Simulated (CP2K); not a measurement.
# CH5Ge− (SMILES [CH3][GeH2-]): IPEA1-xTB

Aim: the vertical ionisation energy of CH5Ge− at IPEA1-xTB, from 2 runs. 

The results are computed with CP2K 2026.2.

3 further runs of the same task are left out: 2 that didn't finish, 1 set aside as unsound or not needed.

**1. The structure to begin with**

CH5Ge−: 7 atoms, total charge -1, spin state singlet. As SMILES, `[CH3][GeH2-]`. Geometry: a GFN2-xTB relaxation, a rough one for these elements and not checked as a minimum.

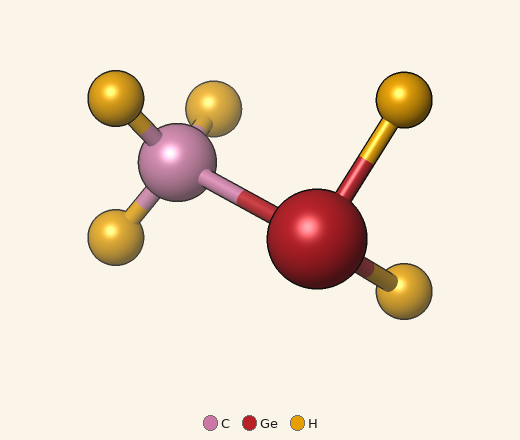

The structure, seen from a chosen angle (carbon pink, germanium red, hydrogen amber).

**2. Energy and forces at IPEA1-xTB**

Input file molecule.xyz:

```xyz
7

C     -0.242010    -0.755470    -0.159790
Ge     0.485740     0.767880     1.037310
H     -1.174740    -1.158890     0.252200
H      0.467980    -1.590230    -0.197850
H     -0.444830    -0.456510    -1.186420
H     -0.676800     1.893620     0.436940
H      1.584660     1.299600    -0.182390
```

Input file qs.inp:

```
&GLOBAL
    PROJECT qs
    RUN_TYPE ENERGY_FORCE
    PRINT_LEVEL MEDIUM
&END
&FORCE_EVAL
    METHOD Quickstep
    &DFT
        CHARGE -1
        &QS
            METHOD XTB
            EPS_DEFAULT 1.0E-10
            &XTB
                GFN_TYPE TBLITE
                &TBLITE
                    METHOD IPEA1
                &END
                CHECK_ATOMIC_CHARGES F
            &END
        &END
        &POISSON
            PERIODIC NONE
            POISSON_SOLVER ANALYTIC
        &END
        &SCF
            SCF_GUESS ATOMIC
            EPS_SCF 1.0E-06
            MAX_SCF 150
            ADDED_MOS 4
            &DIAGONALIZATION
                ALGORITHM STANDARD
            &END
            &MIXING
                METHOD DIRECT_P_MIXING
                ALPHA 0.4
            &END
            &SMEAR ON
                METHOD FERMI_DIRAC
                ELECTRONIC_TEMPERATURE [K] 300
            &END
        &END
        &PRINT
            &MOMENTS
                PERIODIC F
                REFERENCE COM
                MAX_MOMENT 1
            &END
            &MO ON
                ENERGIES T
                OCCUPATION_NUMBERS T
                NDIGITS 6
                &EACH
                    QS_SCF 0
                &END
                ADD_LAST NUMERIC
            &END
            &HIRSHFELD OFF
            &END
        &END
    &END
    &SUBSYS
        ! box in angstrom
        &CELL
            ABC 18.8 19.5 18.2
            PERIODIC NONE
        &END
        &TOPOLOGY
            COORD_FILE_NAME molecule.xyz
            COORD_FILE_FORMAT XYZ
            &CENTER_COORDINATES
            &END
        &END
    &END
    ! extra output
    &PRINT
        &FORCES ON
        &END
    &END
&END
```

On the command line:

```sh
$ OMP_NUM_THREADS=1 cp2k.psmp -i qs.inp -o qs.out
```

The log of the run:

```text
CP2K| version string:                                       CP2K version 2026.2
[...]
 GLOBAL| Method name                                                        CP2K
[...]
 GLOBAL| Run type                                                   ENERGY_FORCE
[...]
                             - Atoms:                                          7
[...]
                             - Spherical basis functions:                     24
[...]
 Number of electrons:                                                         14
[...]
  *** SCF run converged in    10 steps ***
[...]
  Fermi energy:                                                -0.11926603049663
[...]
 TB_DIPOLE| Moment [Debye]         -0.50276943      -1.49114800      -0.40776040
 TB_DIPOLE| Derivative [a.u.]       0.00000000       0.00000000       0.00000000
[...]
 ENERGY| Total FORCE_EVAL ( QS ) energy [hartree]             -7.679436200245677
 FORCES| Atomic forces [hartree/bohr]
 FORCES|   Atom     x               y               z               |f|
 FORCES|      1  7.48114736E-03  7.05439523E-03  2.07418219E-02   2.31507070E-02
 FORCES|      2 -8.96591971E-03  5.32115304E-02 -8.36336395E-02   9.95311024E-02
 FORCES|      3 -3.27557046E-03 -2.51618319E-03  2.10691251E-04   4.13581074E-03
 FORCES|      4  1.42502558E-03 -3.75982335E-03 -1.06967689E-03   4.16067039E-03
 FORCES|      5 -2.28417344E-03  2.06543555E-03 -1.03393210E-02   1.07881894E-02
 FORCES|      6  4.29117425E-02 -3.85772991E-02  2.60704062E-02   6.33189682E-02
 FORCES|      7 -3.72922518E-02 -1.74780556E-02  4.80197180E-02   6.32620565E-02
 FORCES| Sum    -3.46944695E-17 -1.38777878E-16  8.32667268E-17
 FORCES| Total atomic force                                       1.65518438E-16
[...]
```

Run time: 0.45 s. Hardware: 1 thread of Arm Neoverse N1, shared host; peak memory 0.14 GiB.

**3. Doublet neutral CH5Ge at the same level**

molecule.xyz is that of step 2.

Input file qs.inp:

```
&GLOBAL
    PROJECT_NAME qs
    RUN_TYPE ENERGY_FORCE
    PRINT_LEVEL MEDIUM
&END GLOBAL

&FORCE_EVAL
    METHOD QS
    &DFT
        MULTIPLICITY 2
        UKS T
        &QS
            METHOD XTB
            EPS_DEFAULT 1.0E-10
            &XTB
                GFN_TYPE TBLITE
                &TBLITE
                    METHOD IPEA1
                &END TBLITE
                CHECK_ATOMIC_CHARGES F
            &END XTB
        &END QS
        ! isolated system
        &POISSON
            PERIODIC NONE
            POISSON_SOLVER ANALYTIC
        &END POISSON
        &SCF
            SCF_GUESS ATOMIC
            EPS_SCF 1.0E-06
            MAX_SCF 150
            ADDED_MOS 8
            &DIAGONALIZATION
                ALGORITHM STANDARD
            &END DIAGONALIZATION
            &MIXING
                METHOD DIRECT_P_MIXING
                ALPHA 0.4
            &END MIXING
        &END SCF
        &PRINT
            &MOMENTS
                PERIODIC F
                REFERENCE COM
                MAX_MOMENT 1
            &END MOMENTS
            &MO ON
                ENERGIES T
                OCCUPATION_NUMBERS T
                NDIGITS 6
                &EACH
                    QS_SCF 0
                &END EACH
                ADD_LAST NUMERIC
            &END MO
            &HIRSHFELD OFF
            &END HIRSHFELD
        &END PRINT
    &END DFT
    &SUBSYS
        ! box in angstrom
        &CELL
            ABC 18.8 19.5 18.2
            PERIODIC NONE
        &END CELL
        &TOPOLOGY
            COORD_FILE_NAME molecule.xyz
            COORD_FILE_FORMAT XYZ
            &CENTER_COORDINATES
            &END CENTER_COORDINATES
        &END TOPOLOGY
    &END SUBSYS
    &PRINT
        &FORCES ON
        &END FORCES
    &END PRINT
&END FORCE_EVAL
```

On the command line:

```sh
$ OMP_NUM_THREADS=1 cp2k.psmp -i qs.inp -o qs.out
```

The log of the run:

```text
CP2K| version string:                                       CP2K version 2026.2
[...]
 GLOBAL| Method name                                                        CP2K
[...]
 GLOBAL| Run type                                                   ENERGY_FORCE
[...]
                             - Atoms:                                          7
[...]
                             - Spherical basis functions:                     24
[...]
 Number of electrons:                                                          7
[...]
  *** SCF run converged in    14 steps ***
[...]
  Fermi energy:                                                -0.44606230916293
[...]
 TB_DIPOLE| Moment [Debye]         -0.87458529      -1.81069798      -1.45773162
 TB_DIPOLE| Derivative [a.u.]       0.00000000       0.00000000       0.00000000
[...]
 ENERGY| Total FORCE_EVAL ( QS ) energy [hartree]             -7.332358686799773
 FORCES| Atomic forces [hartree/bohr]
 FORCES|   Atom     x               y               z               |f|
 FORCES|      1  8.53319558E-03 -4.58010303E-03  3.57261125E-02   3.70155087E-02
 FORCES|      2 -2.18126993E-02  3.97276791E-02 -1.17606775E-01   1.26037438E-01
 FORCES|      3 -4.45926578E-03 -2.06705835E-03  2.56462684E-03   5.54392392E-03
 FORCES|      4  3.64374962E-03 -4.20496305E-03  3.52367395E-04   5.57519402E-03
 FORCES|      5  2.27488050E-03  1.53387378E-02 -6.41356732E-03   1.67805186E-02
 FORCES|      6  3.89618057E-02 -3.08057246E-02  3.36449897E-02   5.99916686E-02
 FORCES|      7 -2.71416663E-02 -1.34085680E-02  5.17322460E-02   5.99390108E-02
 FORCES| Sum    -8.67361738E-17  1.30104261E-16 -5.55111512E-17
 FORCES| Total atomic force                                       1.65927003E-16
[...]
```

It took 0.49 s on 1 thread of Arm Neoverse N1, shared host; peak memory 0.14 GiB.

**4. Outcome**

Level: IPEA1-xTB.

```
                                                        quantity        value
                                    singlet CH5Ge−: total energy  -7.67944 Eh
                                     singlet CH5Ge−: HOMO energy     -7.19 eV
                                     singlet CH5Ge−: LUMO energy     -2.33 eV
                                   singlet CH5Ge−: HOMO–LUMO gap      4.86 eV
                        singlet CH5Ge−: largest force on an atom   5.118 eV/Å
                             doublet neutral CH5Ge: total energy  -7.33236 Eh
doublet neutral CH5Ge: dipole moment (from atomic charges alone)       2.48 D
       doublet neutral CH5Ge: HOMO energy (highest over α and β)    -12.35 eV
        doublet neutral CH5Ge: LUMO energy (lowest over α and β)    -11.92 eV
                 doublet neutral CH5Ge: largest force on an atom   6.481 eV/Å
             vertical detachment energy (to the doublet neutral)     9.444 eV
```

**Reading.** Removing an electron at fixed nuclei costs 9.44 eV (218 kcal/mol). The largest force (singlet CH5Ge−) is 5.12 eV/Å: the shape isn't a stationary point for this species at this level. No empirical shift is applied, and without it xTB methods put this difference several eV too high. The dipole (doublet neutral CH5Ge) comes from point charges on the atoms alone, without atomic dipoles, so it is partial.
